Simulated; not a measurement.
# Calculations on C2H6F

### Relaxation

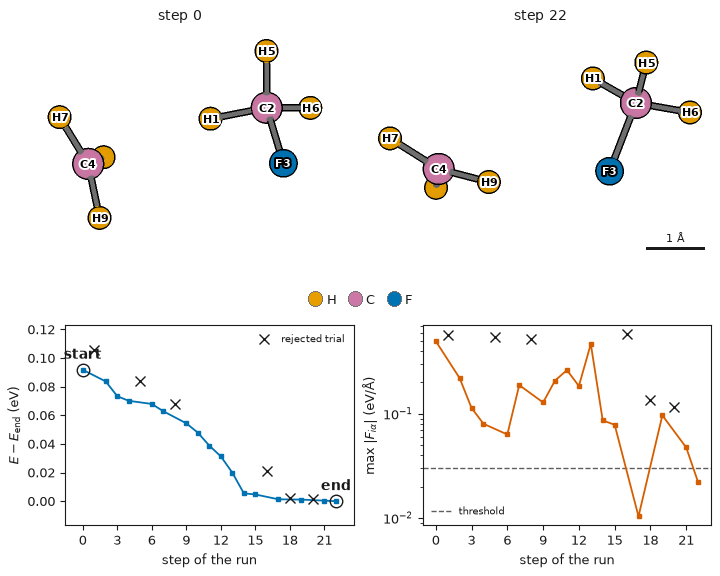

First and last geometry of a relaxation of C2H6F (multiplicity 2), with the history of the run. Style: ball-and-stick. Shown from a free direction.

The run was meant to prepare an end point of a later path (reaction) calculation, from a guessed geometry; whether the relaxed structure still is that end point isn't judged here.

The calculation used UKS PBE0/def2-SVP. Set-up: collinear spin; force threshold 0.03 eV/Å; at most 50 steps.

Question: Read the history and describe the run.

Answer: It converged. The largest move after the best rigid fit is that of an H atom, 0.84 Å. Largest moves by element: H 0.84 Å, F 0.73 Å, C 0.19 Å. Near-neighbour distances that change, for instance: C–H 1.089 → 1.103 Å. After 16 accepted moves (22 points after the start) the energy has fallen by 0.092 eV. The largest force component goes from 0.5 to 0.022 eV/Å. The line search rejected the trial steps at points 1, 5, 8, 16, 18, 20 of the run, counted from 0. The forces were under the threshold at step 17 (counted from 0), but the run went on from there. The run took 30 s on 2 threads of AMD EPYC 7B13 (Zen 3), on a shared host, peak memory 0.18 GiB.

```csv
step,"E − E(0), eV","largest force component, eV/Å",note
0,0.0000,0.4983,
1,0.0141,0.5659,rejected
2,-0.0081,0.2200,
3,-0.0184,0.1137,
4,-0.0217,0.0801,
5,-0.0081,0.5429,rejected
6,-0.0238,0.0632,
7,-0.0289,0.1885,
8,-0.0238,0.5192,rejected
9,-0.0374,0.1284,
10,-0.0439,0.2084,
11,-0.0530,0.2625,
12,-0.0605,0.1847,
13,-0.0719,0.4675,
14,-0.0863,0.0863,
15,-0.0871,0.0784,
16,-0.0704,0.5775,rejected
17,-0.0905,0.0103,
18,-0.0895,0.1359,rejected
19,-0.0907,0.0965,
20,-0.0906,0.1155,rejected
21,-0.0914,0.0474,
22,-0.0918,0.0220,
```

Limits of the set-up: the start holds two separate molecules, 2.4 Å apart at their closest, whose relative position is a soft coordinate and is computed without a dispersion correction.

### Relaxation

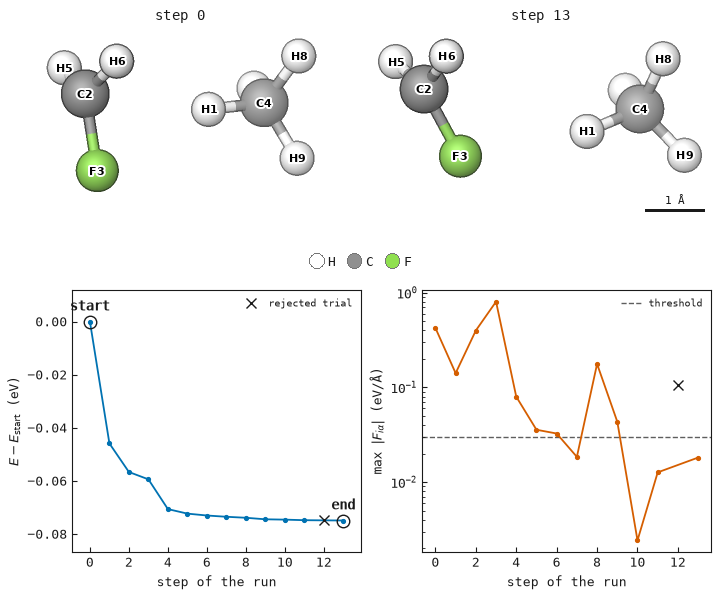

First and last geometry of a relaxation of C₂H₆F (multiplicity 2), with the history of the run. A ball-and-stick model, seen at a tilt.

The run was meant to prepare an end point of a later path (reaction) calculation, from a guessed geometry; whether the relaxed structure still is that end point isn't judged here.

Theory: UKS PBE0/def2-SVP.

Input
```yaml
crystal:
  periodic: [false, false, false]
  atoms:
    - { symbol: H, position_ang: [0.261553, 0.330477, 0.055107] }
    - { symbol: C, position_ang: [-0.783802, -1.710765, -0.575375] }
    - { symbol: F, position_ang: [0.356526, -1.692148, -1.253324] }
    - { symbol: C, position_ang: [0.543176, 1.296252, 0.466588] }
    - { symbol: H, position_ang: [-1.595503, -1.102751, -0.985853] }
    - { symbol: H, position_ang: [-0.711271, -2.001029, 0.476966] }
    - { symbol: H, position_ang: [-0.050007, 2.0909, -0.00631] }
    - { symbol: H, position_ang: [0.366637, 1.308921, 1.551035] }
    - { symbol: H, position_ang: [1.612591, 1.480243, 0.271265] }
magnetization:
  spin_polarized: true
  initial_magnetization: 1
basis:
  gaussian: { orbitals: def2-SVP }
hamiltonian:
  xc: pbe0
relax:
  f_tol: 0.03
  max_steps: 50
output:
  orbitals: {}
```

Run as
```bash
dft run input.yaml --threads 2 --pin off --max-ram 3072MiB --backend cpu --events-out ev --progress --plain --runs-dir out
```

What do the curves and the structures tell?

It converged. The atom that moves furthest after the best rigid fit is H6 (0.59 Å). By element the largest moves are H 0.59 Å, C 0.42 Å, F 0.25 Å. Near-neighbour distances that change, for instance: H1–C4 1.087 → 1.098 Å. After 12 accepted moves (13 points after the start) the energy has fallen by 0.075 eV. The largest force component goes from 0.42 to 0.018 eV/Å. The line search rejected the trial step at point 12 of the run, counted from 0. The forces were under the threshold at step 7 (counted from 0), but the run went on from there. Cost: 19 s on 2 threads of AMD EPYC 7B13 (Zen 3) (shared host), peak memory 0.18 GiB.

Limits of the set-up: the start holds two separate molecules, 2.4 Å apart at their closest, whose relative position is a soft coordinate and is computed without a dispersion correction.

### Path

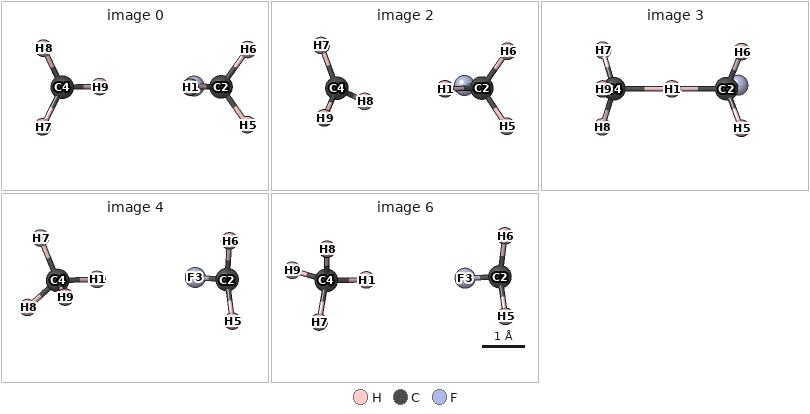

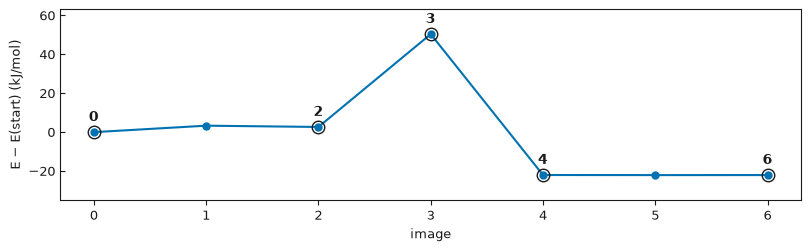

NEB run on C2H6F (multiplicity 2), made up at the start of CH3F and CH₃. Images are numbered from 0 (start) to 6 (end). The picture is a ball-and-stick view, seen face on.

Level of theory: UKS PBE0/def2-SVP. Settings: 5 movable images; climbing image; force threshold 0.05 eV/Å; iteration limit 60; starting path through a guess of the saddle point.

> Describe the mechanism and the energy profile.

The energy climbs by 50.4 kJ/mol to image 3 and then falls by 72.5 kJ/mol, so the end point sits at −22.1 kJ/mol. A hydrogen atom shifts from one atom to another. Breaking: H1–C2 (1.10 → 1.31 at the top → 3.21 Å). Forming: H1–C4 (3.15 → 1.39 at the top → 1.10 Å). The band converged in 60 iterations, with a climbing image at the top.

Limits of the set-up: the start holds two separate molecules, 2.3 Å apart at their closest, whose relative position is a soft coordinate and is computed without a dispersion correction.
